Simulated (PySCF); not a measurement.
# NMR shielding calculation, with input and output: C$_{4}$H$_{21}$ClOSi$_{6}$

System: C$_{4}$H$_{21}$ClOSi$_{6}$.
Method: GIAO CAM-B3LYP/6-31G* NMR shielding, non-relativistic, gas phase (PySCF 2.14.0).

The geometry comes from this level: GFN2-xTB. Figures and captions count atoms from 1; the log counts them from 0 in places.

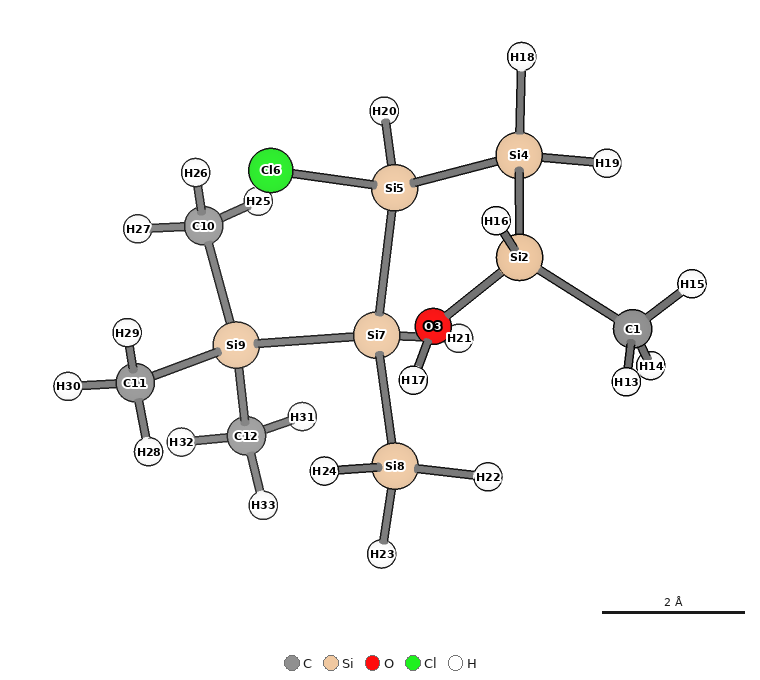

**Figure 1.** The structure (ball-and-stick view, seen at a tilt; atoms are numbered from 1 in the order of the input). Bond lengths as drawn: Cl–Si 2.08 Å, C–H 1.09 Å, C–Si 1.90 to 1.91 Å, H–O 0.95 Å, H–Si 1.47 to 1.49 Å, O–Si 1.64 Å and Si–Si 2.31 to 2.36 Å.

### Input file
```
{"job": {"xc": "CAM-B3LYP", "basis": "6-31G*", "kind": "nmr", "pop": false}, "charge": 0, "multiplicity": 1}
C     -5.070556    -0.847070     0.755242
Si    -4.069273     0.302326    -0.385283
O     -2.799121    -0.510612    -1.027901
Si    -2.871056     1.948543     0.702144
Si    -0.591109     1.807473     0.227093
Cl    -0.400166     2.053454    -1.828060
Si     0.670898    -0.110246     0.699668
Si    -0.303030    -2.131271     0.070933
Si     2.894324     0.057621    -0.077844
C      3.533613     1.856919     0.011998
C      2.950615    -0.497859    -1.905389
C      4.085900    -1.053670     0.925849
H     -5.517966    -1.676493     0.212441
H     -4.437568    -1.270257     1.531055
H     -5.875198    -0.311471     1.248214
H     -4.981558     0.680067    -1.481377
H     -2.908251    -1.301623    -1.548783
H     -3.458226     3.273307     0.420777
H     -3.001508     1.838803     2.169326
H      0.115340     3.012719     0.708084
H      0.694277    -0.130589     2.189362
H     -1.577363    -2.459577     0.716748
H      0.584008    -3.254582     0.411029
H     -0.513898    -2.252885    -1.375271
H      3.542019     2.223860     1.034142
H      2.894721     2.517259    -0.567016
H      4.542947     1.952916    -0.379454
H      2.633501    -1.531080    -2.015494
H      2.286796     0.113742    -2.509291
H      3.946745    -0.413313    -2.330718
H      4.102127    -0.760610     1.970985
H      5.105633    -1.000675     0.554773
H      3.775444    -2.093305     0.883936
```

The first line tells a small driver script what to run in PySCF; the rest is the geometry in Å.

Run as:
```bash
OMP_NUM_THREADS=1 python <driver script> task.json out
```

### Output
```
coarse grid: 29824 points
cycle   1  E = -2437.3302950604  dE =  6.191e-01  |g| = 8.563e-01  |ddm| = 4.825e+00
cycle   2  E = -2437.3107057960  dE =  1.959e-02  |g| = 9.730e-01  |ddm| = 1.911e+00
cycle   3  E = -2437.5024965802  dE = -1.918e-01  |g| = 1.122e-01  |ddm| = 1.116e+00
cycle   4  E = -2437.5048706825  dE = -2.374e-03  |g| = 4.394e-02  |ddm| = 1.478e-01
cycle   5  E = -2437.5053915509  dE = -5.209e-04  |g| = 5.115e-03  |ddm| = 5.258e-02
cycle   6  E = -2437.5054005286  dE = -8.978e-06  |g| = 1.139e-03  |ddm| = 9.608e-03
final grid: 252160 points
cycle   7  E = -2437.3340237237  dE = -2.201e-05  |g| = 5.053e-03  |ddm| = 2.192e-02
cycle   8  E = -2437.3340256119  dE = -1.888e-06  |g| = 4.594e-03  |ddm| = 9.885e-03
cycle   9  E = -2437.3340310131  dE = -5.401e-06  |g| = 2.023e-04  |ddm| = 4.112e-03
cycle  10  E = -2437.3340310247  dE = -1.164e-08  |g| = 1.379e-04  |ddm| = 5.135e-04
cycle  11  E = -2437.3340310292  dE = -4.507e-09  |g| = 3.846e-05  |ddm| = 1.845e-04
cycle  12  E = -2437.3340310296  dE = -3.392e-10  |g| = 8.764e-06  |ddm| = 5.443e-05
```

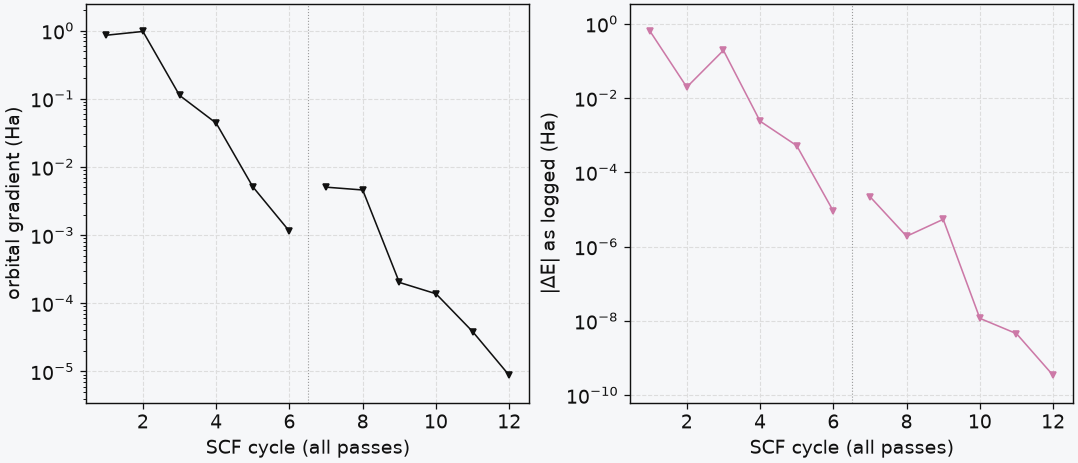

**Figure 2.** Convergence of the self-consistent field: orbital gradient and size of the energy change against the SCF cycle. The dotted line marks the change from a coarse to the final integration grid. The first 6 cycles use a coarse grid, the final grid takes over at cycle 7, and the field converges after 12 cycles in all.

```
converged SCF energy = -2437.3340310296

GIAO shielding tensors (ppm)
atom      isotropic    diamagn.    paramagn.     s11        s22        s33       span
  0 C      190.038     250.153     -60.115    177.447    194.445    198.222     20.774
  1 Si     402.008     883.316    -481.309    350.434    394.243    461.346    110.911
  2 O      307.138     400.668     -93.529    271.356    305.438    344.621     73.265
  3 Si     491.951     884.124    -392.173    462.364    489.773    523.717     61.353
  4 Si     399.495     881.783    -482.288    335.516    397.047    465.923    130.407
  5 Cl    1051.016    1152.483    -101.467    992.106   1060.471   1100.470    108.364
  6 Si     504.196     886.626    -382.431    478.518    508.213    525.856     47.338
  7 Si     493.081     885.225    -392.145    481.094    496.950    501.197     20.103
  8 Si     418.578     879.392    -460.814    411.236    417.031    427.467     16.232
  9 C      194.630     251.920     -57.291    191.777    193.366    198.746      6.968
 10 C      193.591     253.542     -59.951    190.138    192.241    198.394      8.256
 11 C      194.061     250.246     -56.185    189.714    192.728    199.741     10.027
 12 H       31.937      28.492       3.445     28.061     29.280     38.470     10.408
 13 H       31.962      32.909      -0.947     27.626     31.595     36.666      9.040
 14 H       32.510      27.098       5.412     28.148     29.770     39.612     11.464
 15 H       26.425      28.372      -1.946     22.954     24.498     31.824      8.870
 16 H       31.823      33.064      -1.242     22.988     28.704     43.776     20.788
 17 H       28.777      29.825      -1.047     25.075     26.506     34.751      9.676
 18 H       29.107      32.676      -3.568     26.181     26.799     34.342      8.160
 19 H       26.503      32.185      -5.683     23.617     25.133     30.757      7.139
 20 H       29.243      34.626      -5.383     25.597     27.614     34.518      8.921
 21 H       28.878      34.546      -5.667     24.138     28.509     33.988      9.850
 22 H       28.884      32.989      -4.105     24.391     27.688     34.574     10.183
 23 H       28.926      35.230      -6.304     26.294     28.006     32.478      6.184
 24 H       32.239      31.774       0.465     28.448     29.818     38.450     10.002
 25 H       31.901      32.690      -0.789     26.447     31.553     37.703     11.255
 26 H       32.169      29.456       2.713     27.558     29.319     39.629     12.071
 27 H       32.221      33.431      -1.210     27.769     31.029     37.865     10.096
 28 H       31.890      34.226      -2.337     26.810     31.412     37.447     10.636
 29 H       32.213      30.398       1.815     27.638     29.130     39.871     12.233
 30 H       32.313      30.913       1.401     27.914     30.300     38.726     10.813
 31 H       32.213      28.754       3.460     27.705     29.409     39.526     11.821
 32 H       32.214      31.720       0.495     27.201     31.154     38.289     11.088
```

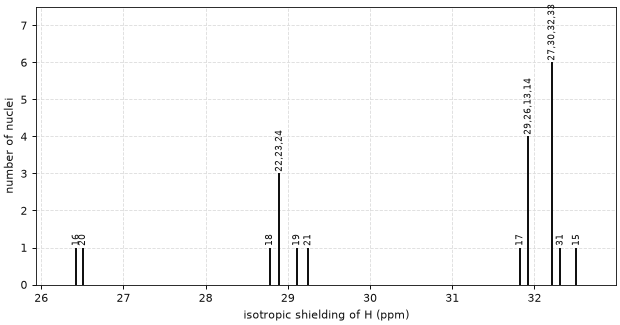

**Figure 3.** Isotropic shieldings of the hydrogen nuclei in this fixed geometry, labelled by atom number; shielding grows to the right, so chemical shift grows to the left. The least shielded is H16 (26.4 ppm), the most shielded H15 (32.5 ppm).

### Summary

```csv
quantity,value
outcome,converged
total energy,−2437.334031 hartree
HOMO,−8.40 eV
LUMO,0.27 eV
dipole moment,1.93 D
"isotropic shielding, C",190.0 to 194.6 ppm
"isotropic shielding, Si",399.5 to 504.2 ppm
"isotropic shielding, O",307.1 ppm
"isotropic shielding, Cl",1051.0 ppm
"isotropic shielding, H",26.4 to 32.5 ppm
hardware,"1 CPU thread, shared host"
wall time,2 min
peak memory,1.7 GiB
```

Hardware used: one thread of Intel Xeon Platinum 8581C. The machine was shared with other jobs.
